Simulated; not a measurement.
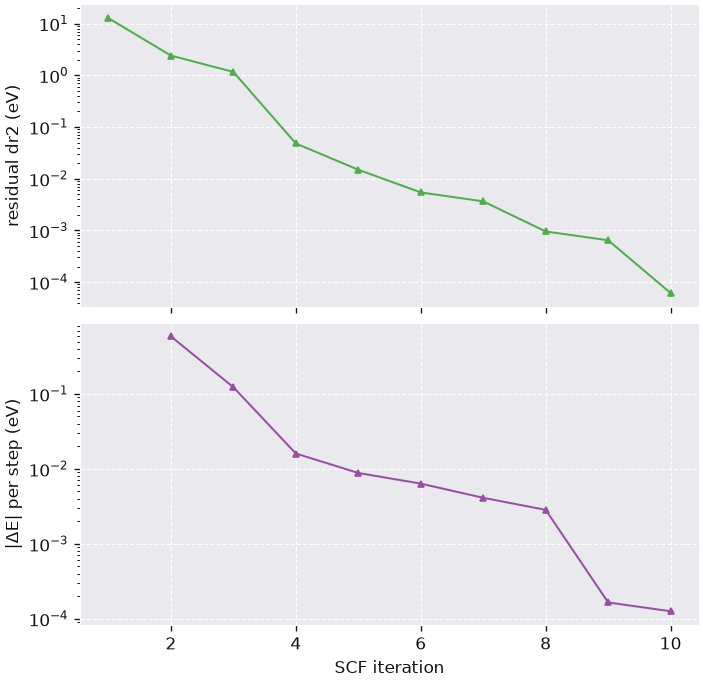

The plot shows the SCF iterations of a calculation: density residual dr2, step-to-step change of the Harris–Foulkes energy.

Sn$_{3}$Mo$_{2}$ (5 atoms in the cell), run with an electronic-structure code.

```
crystal:
  lattice:
    - [5.2462384889, 0.0, 0.0]
    - [0.0, 5.2462384889, 0.0]
    - [0.0, 0.0, 5.2462384889]
  atoms:
    - { symbol: Sn, position: [0.0, 0.5, 0.5] }
    - { symbol: Sn, position: [0.5, 0.0, 0.5] }
    - { symbol: Sn, position: [0.5, 0.5, 0.0] }
    - { symbol: Mo, position: [0.0, 0.0, 0.0], spin: 4.55, spin_axis: [0, 0, 1] }
    - { symbol: Mo, position: [0.5, 0.5, 0.5], spin: 0.52, spin_axis: [0, 0, 1] }
basis:
  ecutwfc: 420
kpoints:
  mp_grid: { grid: [8, 8, 8] }
hamiltonian:
  xc: pbe
  pseudopotentials: { kind: paw_fr }
scf:
  occupations: { method: gaussian, width: 0.1 }
output:
  forces: true
  eigenvalues: true
  stress: true
magnetization:
  noncollinear: true
  spin_orbit: true
```

Command:
```bash
dft run input.yaml --threads 1 --pin off --max-ram 2560MiB --backend cpu --events-out ev --progress --plain --runs-dir out
```

> Did the calculation converge?

It was still iterating, at step 10, when the time limit ended it. The residual is still falling at the last step (down to 6 × 10⁻⁵). The program keeps the magnetisation out of the quasi-Newton mixer until iteration 6 and then restarts the mixer with it. From the first spectrum the program read the system as a metal and chose the Kerker preconditioner.

> What is the residual at the start and at the end?

It starts near 10 and ends near 6 × 10⁻⁵ eV.

The run behind this (5 atoms in its input) was stopped at its time limit after 3.4 min of wall time on one thread of Intel Xeon Platinum 8259CL (Skylake/Cascade Lake), with a peak memory of 1.6 GiB. The host was shared, and the program was a development build.
